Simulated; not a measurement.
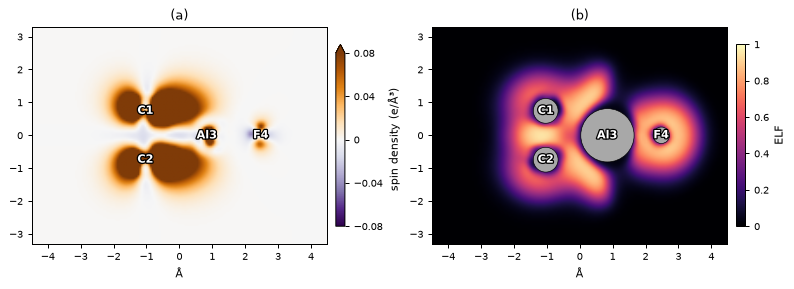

Figure. C2H4AlF (charge +1, doublet). (a) spin density (α minus β); (b) electron localisation function on the plane of atoms C1, Al3 and C2. Grey discs cover the atomic cores in the ELF map.

Geometry: PBE-D3(BJ)/def2-SVP.

Method: isolated molecule in a Gaussian basis; Kohn-Sham density functional theory, functional PBE0.

```tsv
atom	x (Å)	y (Å)	z (Å)
C	0.5817	1.0393	0.1964
C	-0.4267	0.1282	0.7931
Al	-0.8917	0.6044	-1.1114
F	-1.7387	0.6225	-2.5153
H	-0.1912	-0.9494	0.8991
H	0.5778	2.1120	0.4743
H	-1.1697	0.5329	1.5087
H	1.5565	0.6297	-0.1350
```

**Interpret the plot.**

Atoms in the plane: C, Al and F. C–C (1.48 Å): the ELF peaks at about 0.95 between the atoms: localised, covalent bonding. Al–F (1.64 Å): the ELF peaks at about 0.85 in the valence shell of F, 0.6 Å from its nucleus, and is about 0.40 at the midpoint. C–Al (2.02 Å): the ELF peaks at about 0.80 in the valence shell of C, 0.8 Å from its nucleus, and is about 0.65 at the midpoint. The ELF also peaks beside F4, away from the bonds: non-bonding electrons, paired or unpaired. The unpaired spin (1 electron) lies mostly on C1 (about 0.3), C2 (about 0.3) and Al3 (about 0.3), in electrons by Hirshfeld's partition.

Cost: the run behind this (8 atoms in its input) took 14 s of wall time on one thread of Arm Neoverse V1. Launch command: `dft run input.yaml --threads 1 --pin off --max-ram 2610MiB --events-out events.jsonl --progress --plain --runs-dir runs`. The host was shared, and the program was a development build.
